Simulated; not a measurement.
Nudged elastic band, with input and output: AlNH6O

The run: nudged elastic band of AlNH6O. Method and program: RKS B3LYP-D4/def2-TZVP.

It belongs to a series of runs on one base structure; here: band between the two ends. Figures and captions count atoms from 1; the log counts them from 0 in places.

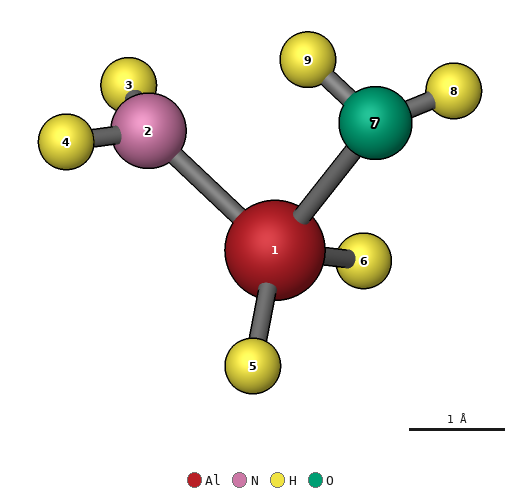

**Figure 1.** The input geometry (ball-and-stick view, seen at a tilt; atoms are numbered from 1 in the order of the input). Sticks mark near contacts.

## The input
```yaml
crystal:
  periodic: [false, false, false]
  atoms:
    - { symbol: Al, position_ang: [-0.013808, 0.11877, 0.284719] }
    - { symbol: "N", position_ang: [0.026207, -0.09365, 2.107111] }
    - { symbol: H, position_ang: [-0.729236, -0.554048, 2.595797] }
    - { symbol: H, position_ang: [0.888177, -0.308464, 2.589144] }
    - { symbol: H, position_ang: [1.371946, 0.044965, -0.474107] }
    - { symbol: H, position_ang: [-1.390548, -0.251997, -0.420659] }
    - { symbol: O, position_ang: [-0.299199, 2.102904, 0.618693] }
    - { symbol: H, position_ang: [-1.13581, 2.490909, 0.332402] }
    - { symbol: H, position_ang: [-0.343928, 1.927114, 1.586803] }
basis:
  gaussian: { orbitals: def2-TZVP }
hamiltonian:
  xc: b3lyp
  dispersion: d4
neb:
  order_check: false
  images: 5
  f_tol: 0.03
  max_iterations: 60
  final_atoms:
    - { symbol: Al, position_ang: [-0.18081664, 0.45327753, 0.12619675] }
    - { symbol: "N", position_ang: [-0.00040842, 0.14301725, 2.14819433] }
    - { symbol: H, position_ang: [-0.72679946, -0.45128549, 2.5347737] }
    - { symbol: H, position_ang: [0.90162198, -0.22059599, 2.43807664] }
    - { symbol: H, position_ang: [1.28843145, 0.13727953, -0.40841315] }
    - { symbol: H, position_ang: [-1.35773567, -0.53829973, -0.29364601] }
    - { symbol: O, position_ang: [-0.59345715, 2.1206826, 0.4093814] }
    - { symbol: H, position_ang: [-0.84259371, 2.75177891, -0.26386516] }
    - { symbol: H, position_ang: [-0.11444138, 1.0806484, 2.52920449] }
  initial_path:
    images:
      - { positions_ang: [[-0.013808, 0.11877, 0.284719], [0.026207, -0.09365, 2.107111], [-0.729236, -0.554048, 2.595797], [0.888177, -0.308464, 2.589144], [1.371946, 0.044965, -0.474107], [-1.390548, -0.251997, -0.420659], [-0.299199, 2.102904, 0.618693], [-1.13581, 2.490909, 0.332402], [-0.343928, 1.927114, 1.586803]] }
      - { positions_ang: [[-0.01141956, 0.08545036, 0.18578627], [0.01775592, -0.0706736, 2.15723766], [-0.7781008, -0.46986348, 2.65892412], [0.88579747, -0.12840095, 2.65596363], [1.36188225, 0.03885224, -0.58158159], [-1.38042927, -0.15436079, -0.54288341], [-0.28419968, 2.05657643, 0.63981908], [-1.15449183, 2.42001499, 0.38065346], [-0.28299351, 1.69890781, 1.66598378]] }
      - { positions_ang: [[-0.00903111, 0.05213072, 0.08685354], [0.00930483, -0.04769721, 2.20736432], [-0.8269656, -0.38567896, 2.72205123], [0.88341795, 0.0516621, 2.72278327], [1.35181851, 0.03273947, -0.68905618], [-1.37031054, -0.05672458, -0.66510782], [-0.26920035, 2.01024887, 0.66094516], [-1.17317366, 2.34912098, 0.42890493], [-0.22205901, 1.47070161, 1.74516456]] }
      - { positions_ang: [[-0.00664267, 0.01881108, -0.0120792], [0.00085375, -0.02472081, 2.25749098], [-0.8758304, -0.30149444, 2.78517835], [0.88103842, 0.23172515, 2.7896029], [1.34175476, 0.02662671, -0.79653078], [-1.36019182, 0.04091164, -0.78733223], [-0.25420103, 1.9639213, 0.68207124], [-1.1918555, 2.27822696, 0.47715639], [-0.16112452, 1.24249542, 1.82434534]] }
      - { positions_ang: [[-0.06470066, 0.16363323, 0.03401279], [0.00043302, 0.03119188, 2.22105876], [-0.82615342, -0.35142479, 2.70171013], [0.88789961, 0.08095144, 2.67242748], [1.32398033, 0.06351098, -0.66715824], [-1.3593731, -0.15215882, -0.62277015], [-0.3672864, 2.01617507, 0.59117463], [-1.0754349, 2.43607761, 0.23014921], [-0.14556347, 1.18854641, 2.05929839]] }
      - { positions_ang: [[-0.12275865, 0.30845538, 0.08010477], [1.23e-05, 0.08710456, 2.18462655], [-0.77647644, -0.40135514, 2.61824192], [0.89476079, -0.06982228, 2.55525206], [1.30620589, 0.10039526, -0.53778569], [-1.35855439, -0.34522928, -0.45820808], [-0.48037178, 2.06842883, 0.50027801], [-0.95901431, 2.59392826, -0.01685798], [-0.13000243, 1.13459741, 2.29425144]] }
      - { positions_ang: [[-0.18081664, 0.45327753, 0.12619675], [-0.00040842, 0.14301725, 2.14819433], [-0.72679946, -0.45128549, 2.5347737], [0.90162198, -0.22059599, 2.43807664], [1.28843145, 0.13727953, -0.40841315], [-1.35773567, -0.53829973, -0.29364601], [-0.59345715, 2.1206826, 0.4093814], [-0.84259371, 2.75177891, -0.26386516], [-0.11444138, 1.0806484, 2.52920449]] }
```

Hardware: 4 threads of Intel Xeon Gold (Sapphire Rapids), 64 GiB of memory available, shared host.

Run as:
```bash
dft run input.yaml --threads 4 --pin off --max-ram 5120MiB --backend cpu --events-out ev --progress --plain --runs-dir out
```

## Log
```
Engine: dft, x86_64-unknown-linux-gnu
Functional definition: B3LYP
  parameter a0 = 0.2
  parameter ax = 0.72
  parameter ac = 0.81
  exchange = (1 - a0 - ax)*slater_x + ax*b88_x + a0*exact_x
  correlation = (1 - ac)*vwn_rpa_c + ac*lyp_c
829 factors; their error is unknown
mean field evaluation 1: about -10224.3943 eV, gradient 8.1e1 eV
mean field evaluation 2: about -10199.0744 eV, gradient 1.3e2 eV
mean field evaluation 4: about -10235.5432 eV, gradient 1.2e1 eV
mean field evaluation 8: about -10235.7538 eV, gradient 3.6e-2 eV
mean field evaluation 16: about -10235.7627 eV, gradient 6.6e-5 eV
mean field -10235.76272737 eV, -376.1573421818 hartree, gradient 6.6e-5 eV, S^2 0.000000; 0 other end points of the search recorded, 0 dependent functions left out
the calculation of the forces begins
reference -10235.76298883 eV, -376.1573517901 hartree; 17, 17 occupied and 118, 118 virtual orbitals, 829 factors
829 factors; their error is unknown
mean field evaluation 32: about -10236.6462 eV, gradient 3.1e-5 eV
mean field -10236.64623275 eV, -376.1898104056 hartree, gradient 3.1e-5 eV, S^2 0.000000; 0 other end points of the search recorded, 0 dependent functions left out
[... from here on the field's lines of each further geometry are left out, up to the last ...]
NEB iter   1: max|band force component| = 4.620e0 eV/Å  barrier→ = 1.4313 eV  barrier← = 2.3142 eV  Δτ_max = 0.1816 Å  (181 SCF iters)
NEB iter   2: max|band force component| = 2.198e0 eV/Å  barrier→ = 0.4460 eV  barrier← = 1.3289 eV  Δτ_max = 0.1979 Å  (150 SCF iters)
NEB iter   3: max|band force component| = 4.415e0 eV/Å  barrier→ = 0.1680 eV  barrier← = 1.0509 eV  Δτ_max = 0.1000 Å  (147 SCF iters)
NEB iter   4: max|band force component| = 1.324e0 eV/Å  barrier→ = 0.1138 eV  barrier← = 0.9967 eV  Δτ_max = 0.0737 Å  (142 SCF iters)
NEB iter   5: max|band force component| = 4.686e-1 eV/Å  barrier→ = 0.0730 eV  barrier← = 0.9559 eV  CI = image 2  Δτ_max = 0.1085 Å  (144 SCF iters)
NEB iter   6: max|band force component| = 2.349e-1 eV/Å  barrier→ = 0.1041 eV  barrier← = 0.9870 eV  CI = image 2  Δτ_max = 0.0598 Å  (142 SCF iters)
NEB iter   7: max|band force component| = 1.538e-1 eV/Å  barrier→ = 0.0962 eV  barrier← = 0.9791 eV  CI = image 2  Δτ_max = 0.0261 Å  (144 SCF iters)
NEB iter   8: max|band force component| = 1.177e-1 eV/Å  barrier→ = 0.0942 eV  barrier← = 0.9772 eV  CI = image 2  Δτ_max = 0.0113 Å  (147 SCF iters)
NEB iter   9: max|band force component| = 4.823e-2 eV/Å  barrier→ = 0.0936 eV  barrier← = 0.9765 eV  CI = image 2  Δτ_max = 0.0099 Å  (148 SCF iters)
NEB iter  10: max|band force component| = 5.301e-2 eV/Å  barrier→ = 0.0934 eV  barrier← = 0.9763 eV  CI = image 2  Δτ_max = 0.0050 Å  (149 SCF iters)
the calculation of the forces begins
reference -10236.63303779 eV, -376.1893254996 hartree; 17, 17 occupied and 118, 118 virtual orbitals, 829 factors
829 factors; their error is unknown
mean field -10235.66628279 eV, -376.1537979089 hartree, gradient 1.8e-5 eV, S^2 0.000000; 1 other end points of the search recorded, 0 dependent functions left out
the calculation of the forces begins
reference -10235.66654479 eV, -376.1538075369 hartree; 17, 17 occupied and 118, 118 virtual orbitals, 829 factors
NEB iter  11: max|band force component| = 1.728e-2 eV/Å  barrier→ = 0.0934 eV  barrier← = 0.9763 eV  CI = image 2  Δτ_max = 0.0000 Å  (335 SCF iters)
```

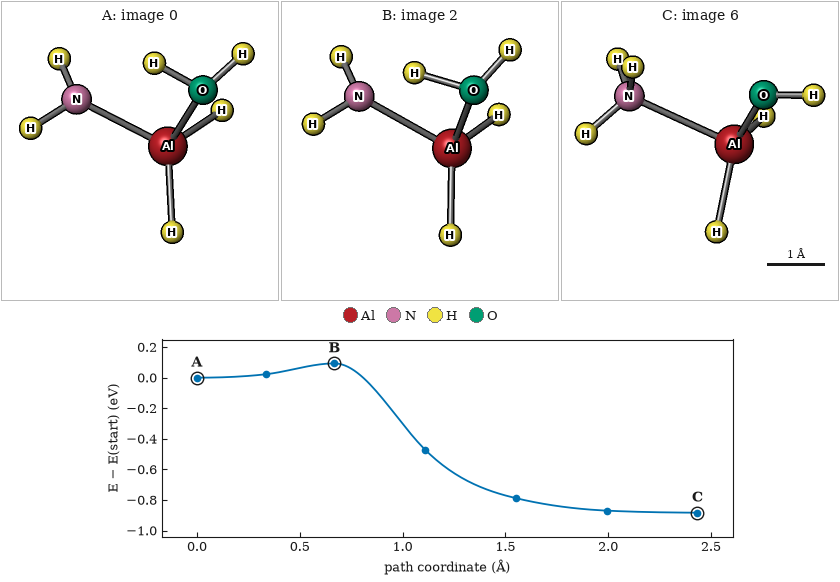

**Figure 2.** Images of the last band (counted from 0; ball-and-stick, seen at a tilt) above the energy along the path; the line is a cubic interpolation that uses the forces. The highest image is number 2, 0.093 eV above the start and 0.976 eV above the end (the climbing image); the end lies 0.883 eV below the start. The path is 2.43 Å long. The band converged in 11 iterations.

```
Total energy: -10235.86671582 eV, -376.1611636867 hartree
Atom 0 at    -0.030106     0.191989     0.159900 Å, force     0.003135     0.000951     0.004283 eV/Å
Atom 1 at    -0.019484     0.085229     2.070294 Å, force    -0.004842    -0.005799     0.001291 eV/Å
Atom 2 at    -0.768941    -0.392614     2.554252 Å, force     0.000490    -0.000999    -0.000026 eV/Å
Atom 3 at     0.840538    -0.086219     2.575723 Å, force     0.000620     0.002418    -0.001976 eV/Å
Atom 4 at     1.383542     0.013217    -0.520245 Å, force    -0.000213    -0.000661    -0.001092 eV/Å
Atom 5 at    -1.378533    -0.332623    -0.488584 Å, force    -0.000749     0.000160     0.000494 eV/Å
Atom 6 at    -0.282967     2.029435     0.688476 Å, force     0.015766    -0.005827     0.004359 eV/Å
Atom 7 at    -1.095585     2.513701     0.512858 Å, force    -0.017645     0.009608    -0.005536 eV/Å
Atom 8 at    -0.274663     1.454389     1.667228 Å, force     0.003437     0.000149    -0.001797 eV/Å
Dipole moment:    -0.275276     0.177717     0.477039 e Å
this run last wrote the band of iteration 11 to [file]
```

## The last band as extended XYZ (Å, eV, eV/Å)
```
9
Properties=species:S:1:pos:R:3:forces:R:3 image=0 energy=-10235.95982
Al   -0.0138    0.1188    0.2847   -0.0079   0.0016  -0.0029
N     0.0262   -0.0936    2.1071    0.0034   0.0029  -0.0020
H    -0.7292   -0.5540    2.5958   -0.0021  -0.0019  -0.0001
H     0.8882   -0.3085    2.5891    0.0010   0.0008   0.0025
H     1.3719    0.0450   -0.4741    0.0009  -0.0007  -0.0003
H    -1.3905   -0.2520   -0.4207    0.0023  -0.0010   0.0000
O    -0.2992    2.1029    0.6187    0.0002  -0.0013   0.0082
H    -1.1358    2.4909    0.3324    0.0006  -0.0011  -0.0031
H    -0.3439    1.9271    1.5868    0.0015   0.0007  -0.0023
9
Properties=species:S:1:pos:R:3:forces:R:3 image=1 energy=-10235.93759
Al   -0.0185    0.1277    0.2275    0.0049  -0.0270   0.0304
N     0.0000   -0.0103    2.0813    0.0097  -0.0474   0.0060
H    -0.7523   -0.4718    2.5740    0.0087  -0.0406   0.0083
H     0.8587   -0.1785    2.5873    0.0085  -0.0479   0.0053
H     1.3775    0.0217   -0.5056   -0.0020   0.0084   0.0068
H    -1.3816   -0.3042   -0.4630   -0.0016   0.0160   0.0097
O    -0.2845    2.0734    0.6594   -0.0014   0.0241  -0.0149
H    -1.1200    2.5104    0.4564   -0.0098  -0.0017  -0.0259
H    -0.3055    1.7080    1.6025   -0.0170   0.1161  -0.0257
9
Properties=species:S:1:pos:R:3:forces:R:3 image=2 energy=-10235.86645
Al   -0.0301    0.1920    0.1599    0.0031   0.0010   0.0043
N    -0.0195    0.0852    2.0703   -0.0048  -0.0058   0.0013
H    -0.7689   -0.3926    2.5543    0.0005  -0.0010   0.0000
H     0.8405   -0.0862    2.5757    0.0006   0.0024  -0.0020
H     1.3835    0.0132   -0.5202   -0.0002  -0.0007  -0.0011
H    -1.3785   -0.3326   -0.4886   -0.0007   0.0002   0.0005
O    -0.2830    2.0294    0.6885    0.0158  -0.0058   0.0044
H    -1.0956    2.5137    0.5129   -0.0176   0.0096  -0.0055
H    -0.2747    1.4544    1.6672    0.0034   0.0001  -0.0018
9
Properties=species:S:1:pos:R:3:forces:R:3 image=3 energy=-10236.43179
Al   -0.0563    0.3210    0.0809   -0.0973   0.4410  -0.2698
N    -0.0248    0.1391    2.0812   -0.0236   0.1814   0.0314
H    -0.7780   -0.3538    2.5472   -0.0308   0.1354  -0.0260
H     0.8426   -0.0474    2.5708    0.0036   0.1178  -0.0255
H     1.3825    0.0070   -0.5016   -0.0169  -0.0349   0.0537
H    -1.3731   -0.3624   -0.4818   -0.0011  -0.0848   0.0271
O    -0.2922    2.0482    0.5579   -0.0138   0.0698  -0.4365
H    -1.1084    2.5322    0.4364   -0.0279   0.0757  -0.2556
H    -0.2185    1.1927    1.9290    0.2079  -0.9015   0.9012
9
Properties=species:S:1:pos:R:3:forces:R:3 image=4 energy=-10236.74786
Al   -0.0859    0.4067    0.0606   -0.0176   0.0808  -0.0164
N    -0.0119    0.1345    2.1058    0.0060  -0.0132   0.0056
H    -0.7609   -0.3896    2.5443    0.0090  -0.0374  -0.0100
H     0.8688   -0.1159    2.5412    0.0177  -0.0532  -0.0271
H     1.3612    0.0021   -0.4529   -0.0153   0.0066   0.0343
H    -1.3731   -0.3903   -0.4352    0.0007  -0.0117   0.0308
O    -0.3157    2.1133    0.4045   -0.0156   0.0366  -0.1057
H    -1.1299    2.5793    0.2203   -0.0189   0.0481  -0.1514
H    -0.1789    1.1363    2.2314    0.0339  -0.0566   0.2400
9
Properties=species:S:1:pos:R:3:forces:R:3 image=5 energy=-10236.82931
Al   -0.1198    0.4550    0.0985   -0.0070   0.0127   0.0080
N     0.0005    0.1407    2.1346    0.0054   0.0028   0.0044
H    -0.7340   -0.4434    2.5208    0.0032  -0.0115  -0.0053
H     0.8951   -0.1949    2.4762    0.0038  -0.0177  -0.0123
H     1.3347    0.0288   -0.3872   -0.0048   0.0085   0.0105
H    -1.3777   -0.4135   -0.3587   -0.0005  -0.0034   0.0110
O    -0.3958    2.1568    0.3537   -0.0163   0.0088  -0.0074
H    -1.0900    2.6515   -0.0794    0.0088   0.0127  -0.0493
H    -0.1392    1.0956    2.4614    0.0072  -0.0130   0.0405
9
Properties=species:S:1:pos:R:3:forces:R:3 image=6 energy=-10236.84274
Al   -0.1808    0.4533    0.1262   -0.0009   0.0022  -0.0049
N    -0.0004    0.1430    2.1482   -0.0013   0.0008   0.0012
H    -0.7268   -0.4513    2.5348    0.0010  -0.0009  -0.0012
H     0.9016   -0.2206    2.4381    0.0015   0.0007  -0.0002
H     1.2884    0.1373   -0.4084   -0.0023  -0.0001  -0.0002
H    -1.3577   -0.5383   -0.2936    0.0010   0.0013   0.0005
O    -0.5935    2.1207    0.4094    0.0014  -0.0031   0.0144
H    -0.8426    2.7518   -0.2639    0.0008  -0.0008  -0.0112
H    -0.1144    1.0806    2.5292   -0.0011   0.0000   0.0017
```

## Key numbers

| quantity | value |
| --- | --- |
| outcome | converged |
| highest image above the start | 0.093 eV |
| highest image above the end | 0.976 eV |
| wall time | 62 s (CPU time 3.6 min) |
| peak memory | 0.26 GiB |

## Notes

Whether the highest image is a saddle point, and of what order, was not checked.
